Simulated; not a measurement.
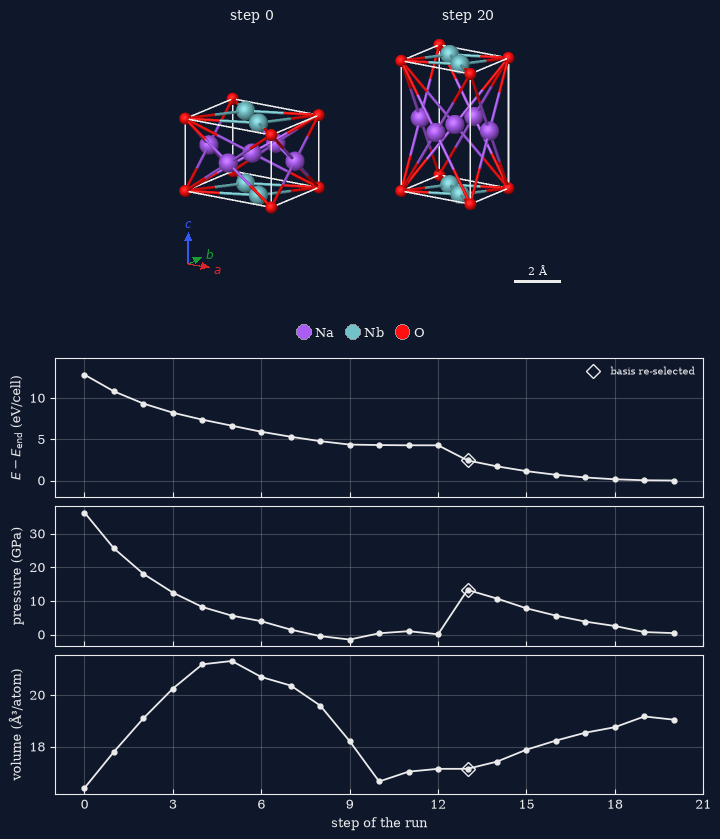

First and last geometry of a relaxation of a crystal of Na₃Nb₂O (a generated structure, set up in P6/mmm) (coarse preliminary run), with the history of the run. A ball-and-stick model of the cell of the calculation, seen slightly off an axis.

Level of theory: DFT PBE, scalar-relativistic, plane waves, PAW.

Input
```yaml
crystal:
  lattice:
    - [5.9428519, 0.0, 0.0]
    - [-2.97142595, 5.14666072, 0.0]
    - [0.0, 0.0, 3.21725472]
  atoms:
    - { symbol: Na, position: [0.5, 0.0, 0.5] }
    - { symbol: Na, position: [0.5, 0.5, 0.5] }
    - { symbol: Na, position: [0.0, 0.5, 0.5] }
    - { symbol: Nb, position: [0.33333333, 0.66666667, 0.0] }
    - { symbol: Nb, position: [0.66666667, 0.33333333, 0.0] }
    - { symbol: O, position: [0.0, 0.0, 0.0] }
basis:
  ecutwfc: 420
kpoints:
  mp_grid: { grid: [3, 3, 6] }
hamiltonian:
  xc: pbe
scf:
  occupations: { method: gaussian, width: 0.1 }
  lower_state_search: "off"
output:
  forces: true
  stress: true
  eigenvalues: true
  populations: true
magnetization:
  spin_polarized: true
relax:
  adjacent_minimum: "off"
  f_tol: 0.04
  max_steps: 70
  cell: { stress_tol: 0.4 }
```

Run as
```bash
dft run input.yaml --threads 1 --pin off --max-ram 2560MiB --backend cpu --events-out ev --progress --plain --runs-dir out
```

> Read the history and describe the run.

The run was cut off at its time limit before the relaxation converged, so the last structure is only a point on the way. No atom moves by more than 0.005 Å relative to the cell. The volume changes by +16.1 %, with a = b 5.943 → 4.773 Å (−19.7 %), c 3.217 → 5.792 Å (+80.0 %). Near-neighbour distances that change, for instance: Nb4–Nb4 3.217 → 5.792 Å, Na1–Na1 3.217 → 5.792 Å, Na1–Nb4 2.352 → 3.207 Å, Nb4–O6 3.431 → 2.756 Å. New bonds form: Nb4–Nb5 (3.43 → 2.76 Å). The space group stays P6/mmm (No. 191). Over 19 accepted moves (20 points after the start) the energy falls by 12.816 eV per cell of the calculation. All forces vanish by symmetry, so only the cell relaxes. Pressure: 36.26 GPa at the start and 0.44 GPa at the end. At 1 point the geometry stayed and the basis and grid were re-selected for the new cell (energy shift of 1.831 eV per cell of the calculation at most each time).

The PBE cell relaxation behind this (6 atoms in its input) was stopped at its time limit after 3.2 min of wall time on one thread of Intel Xeon Platinum 8259CL (Skylake/Cascade Lake), with a peak memory of 0.47 GiB. The host was shared, and the program was a development build.
